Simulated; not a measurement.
B15As8: several calculations on one system

Part 1: Relaxation

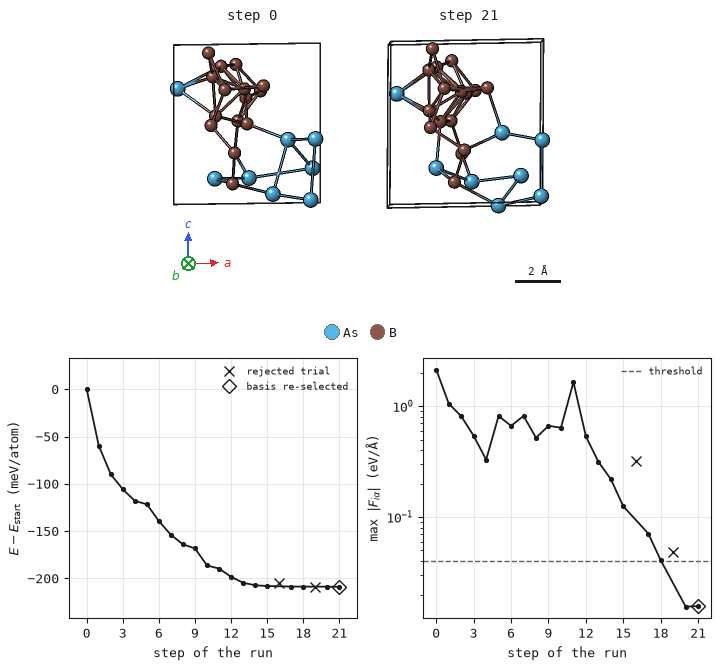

First and last geometry of a relaxation of an amorphous cell of composition B15As8 (coarse preliminary run), with the history of the run. A ball-and-stick model of the cell of the calculation, reduced to other axes (origin shifted), seen along the b axis. Lengths and directions refer to the drawn axes.

Case: the quenched liquid.

These are results of an electronic-structure code, DFT PBE, scalar-relativistic, plane waves, PAW, not measurements.

Input file:
```yaml
crystal:
  lattice:
    - [6.752397, -0.082159, -0.056534]
    - [-0.082159, 6.543973, 0.045556]
    - [-0.056534, 0.045556, 7.130764]
  atoms:
    - { symbol: As, position: [0.7256541913, 0.0287348752, 0.7365603372] }
    - { symbol: As, position: [0.3804429807, 0.7617409003, 0.4993189064] }
    - { symbol: As, position: [0.6569435446, 0.2746467214, 0.0645212073] }
    - { symbol: As, position: [0.8296541264, 0.9258413413, 0.3967853468] }
    - { symbol: As, position: [0.1138141019, 0.2160463692, 0.7392395399] }
    - { symbol: As, position: [0.1103423679, 0.1838037416, 0.3566105553] }
    - { symbol: As, position: [0.4276967216, 0.1961541192, 0.5560906841] }
    - { symbol: As, position: [0.6494839218, 0.5285361339, 0.4976349454] }
    - { symbol: B, position: [0.6292013616, 0.7483495971, 0.839492475] }
    - { symbol: B, position: [0.5873109028, 0.5708259948, 0.2023955449] }
    - { symbol: B, position: [0.7440105842, 0.7309211599, 0.0590007212] }
    - { symbol: B, position: [0.8476462685, 0.5139354112, 0.1369290433] }
    - { symbol: B, position: [0.1971762896, 0.8410746689, 0.0450800044] }
    - { symbol: B, position: [0.0517412108, 0.5028820188, 0.8320380288] }
    - { symbol: B, position: [0.8069971703, 0.5334459101, 0.8904193017] }
    - { symbol: B, position: [0.4443451826, 0.7406261998, 0.0011568699] }
    - { symbol: B, position: [0.0920275026, 0.5967196273, 0.0545370022] }
    - { symbol: B, position: [0.3133891662, 0.671683038, 0.2125953508] }
    - { symbol: B, position: [0.1311567156, 0.6638702328, 0.657444274] }
    - { symbol: B, position: [0.9596076977, 0.8609398639, 0.0762237786] }
    - { symbol: B, position: [0.2398888264, 0.6860531044, 0.8583085977] }
    - { symbol: B, position: [0.9829675124, 0.6501833037, 0.4643802294] }
    - { symbol: B, position: [0.0529107698, 0.4856771302, 0.2864062977] }
  symmetry: { detect: false }
basis:
  ecutwfc: 420
kpoints:
  mp_grid: { grid: [2, 2, 2], shift: [0.5, 0.5, 0.5] }
hamiltonian:
  xc: pbe
scf:
  occupations: { method: gaussian, width: 0.1 }
  lower_state_search: "off"
output:
  forces: true
  stress: true
  eigenvalues: true
relax:
  adjacent_minimum: "off"
  f_tol: 0.04
  max_steps: 70
  cell: { stress_tol: 0.3 }
```

Launched with:
```bash
dft run input.yaml --threads 2 --pin off --max-ram 5120MiB --backend cpu --events-out ev --progress --plain --runs-dir out
```

Read the history and describe the run.

Answer. It converged. The energy falls by 209 meV per atom in 18 accepted moves (21 points after the start). Largest force component left free by the constraints: 2.1 eV/Å at the start, 0.016 eV/Å at the end. The pressure goes from −1.27 to 0.01 GPa. The line search rejected the trial steps at points 16, 19 of the run, counted from 0. The SCF was repeated once at an unchanged geometry on a basis and grid sized afresh for the cell, which shifted the energy by 0.2 meV per atom at most. The largest moves relative to the cell, 1.20 Å, are those of As1 and B9. B9 goes along [−2 1 0]. Largest moves by element: B 1.20 Å, As 1.20 Å. Cell: a 6.545 → 6.832 Å (+4.4 %), b 6.753 → 6.109 Å (−9.5 %), c 7.131 → 7.288 Å (+2.2 %), α 89.1° → 92.0°, β 89.2° → 88.7°, γ 88.6° → 90.9°. Volume −3.5 %. Among the contacts that change: As1–B19 3.732 → 2.168 Å, As1–B9 2.062 → 3.536 Å, As3–B9 3.479 → 2.331 Å, As1–B20 3.075 → 2.116 Å. New near contacts form: As1–B19 (3.73 → 2.17 Å), As1–B20 (3.08 → 2.12 Å), As8–B9 (2.85 → 2.13 Å). Near contacts open: As1–B9 (2.06 → 3.54 Å), As8–B10 (2.16 → 2.84 Å). Among the angles between lasting bonds that change: B9–B16–B21 100.8° → 60.7°, B9–B16–B18 159.0° → 121.6°, As3–B15–B9 111.1° → 74.2°. The run took 3.9 min on 2 threads of Arm Neoverse V2, on a shared host, peak memory 0.73 GiB.

| step | E − E(0), meV/atom | largest force component, eV/Å | pressure, GPa | volume, Å³/atom | note |
| --- | --- | --- | --- | --- | --- |
| 0 | 0.00 | 2.1363 | -1.27 | 13.696 |  |
| 1 | -59.52 | 1.0551 | -0.97 | 13.740 |  |
| 2 | -89.86 | 0.8119 | 1.02 | 13.556 |  |
| 3 | -105.69 | 0.5401 | 0.45 | 13.483 |  |
| 4 | -118.01 | 0.3291 | 0.14 | 13.326 |  |
| 5 | -121.52 | 0.8163 | 0.30 | 13.210 |  |
| 6 | -139.42 | 0.6637 | 0.07 | 13.118 |  |
| 7 | -153.86 | 0.8168 | 0.46 | 13.029 |  |
| 8 | -163.95 | 0.5183 | 0.30 | 13.071 |  |
| 9 | -168.26 | 0.6651 | 0.40 | 13.150 |  |
| 10 | -186.26 | 0.6389 | -0.04 | 13.214 |  |
| 11 | -189.55 | 1.6472 | 0.55 | 13.256 |  |
| 12 | -198.30 | 0.5328 | -0.17 | 13.278 |  |
| 13 | -204.58 | 0.3152 | 0.09 | 13.232 |  |
| 14 | -207.16 | 0.2194 | 0.45 | 13.191 |  |
| 15 | -208.00 | 0.1249 | -0.27 | 13.248 |  |
| 16 | -205.24 | 0.3207 | 0.28 | 13.226 | rejected |
| 17 | -208.56 | 0.0710 | 0.01 | 13.220 |  |
| 18 | -208.62 | 0.0407 | -0.05 | 13.225 |  |
| 19 | -208.62 | 0.0480 | -0.11 | 13.220 | rejected |
| 20 | -208.66 | 0.0156 | 0.00 | 13.211 |  |
| 21 | -208.89 | 0.0157 | 0.01 | 13.211 | same geometry, new basis |

Limits of the set-up: the k-point mesh may be coarse for a cell with partly filled bands; the periodic images lie only 6.5 Å apart, so the values are limited by the cell's size.

Part 2: Dynamics

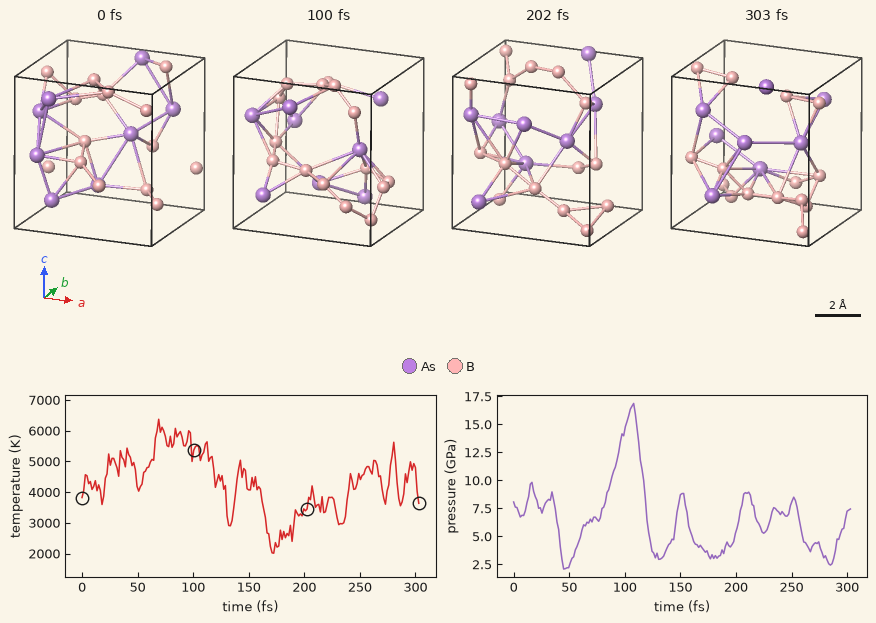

Molecular dynamics of an amorphous cell of composition B$_{15}$As$_{8}$ (23 atoms in the cell), 303 fs long. Frames and the history of the run. Style: ball-and-stick. Shown: the simulation cell, slightly off an axis. Atoms that leave the cell re-enter on the other side. Bonds to atoms that aren't drawn are left out.

Method: DFT PBE, scalar-relativistic, plane waves, PAW. Set-up: plane-wave cutoff 420 eV; k-point mesh 1 × 1 × 1; Fermi-Dirac smearing 0.345 eV; set temperature 4000 K; time step 1.5 fs.

What do the frames and curves show?

Answer. The mean temperature in the second half is 3781 K (standard deviation 810 K). The potential energy in the second half lies on average 269 meV per atom below the first frame. The mean pressure there is 5.5 GPa. In the second half of the run the atoms are, in the root-mean-square, this far from where they began (common drift taken out): B 2.21 Å, As 1.48 Å. That is a large part of the typical shortest distance between atoms in the first frame, about 1.7 Å and still growing: the atoms leave their places as in a liquid. Bond changes: 17 B–B bonds break between 27 fs and 300 fs; 36 As–B bonds break between 30 fs and 288 fs; 2 B–B contacts open and close in turn; 40 As–B bonds form between 30 fs and 300 fs; 3 As–B contacts open and close in turn.

Limits of the set-up: the periodic images lie only 6.5 Å apart, so the values are limited by the cell's size.

Part 3: Dynamics

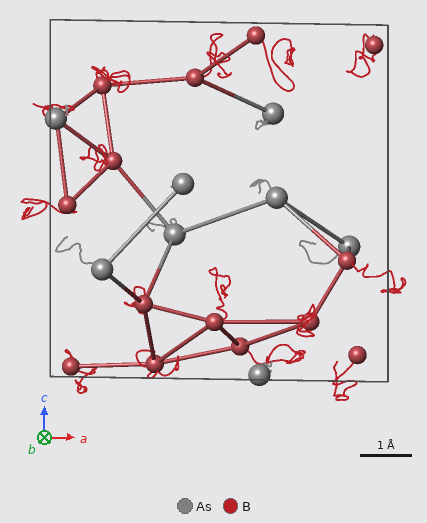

Molecular dynamics of an amorphous cell of composition B$_{15}$As$_{8}$ (23 atoms in the cell), 249 fs long. It starts from the last geometry of an earlier run, with fresh velocities. Lines trace each atom's path, in the colour of its element; spheres stand at the starting positions. Seen along the b axis in the simulation cell.

Computed with an electronic-structure code, DFT PBE, scalar-relativistic, plane waves, PAW. Run with plane-wave cutoff 420 eV; k-point mesh 1 × 1 × 1; Fermi-Dirac smearing 0.138 eV; set temperature 1600 K; time step 1.5 fs.

### How do the atoms move?

Root-mean-square distances from the starting positions over the second half, with the common drift of all atoms taken out: B 0.75 Å, As 0.60 Å. Against the typical shortest distance between atoms in the first frame, about 1.7 Å these are large excursions, but over 249 fs one can't yet tell strong vibration from the start of diffusion. Bond changes: 7 B–B bonds break between 21 fs and 204 fs; 4 As–B bonds form between 26 fs and 90 fs; 10 B–B bonds form between 52 fs and 249 fs; 5 As–B bonds break between 64 fs and 189 fs; one B–B contact opens and closes in turn.

Limits of the set-up: the periodic images lie only 6.5 Å apart, so the values are limited by the cell's size.
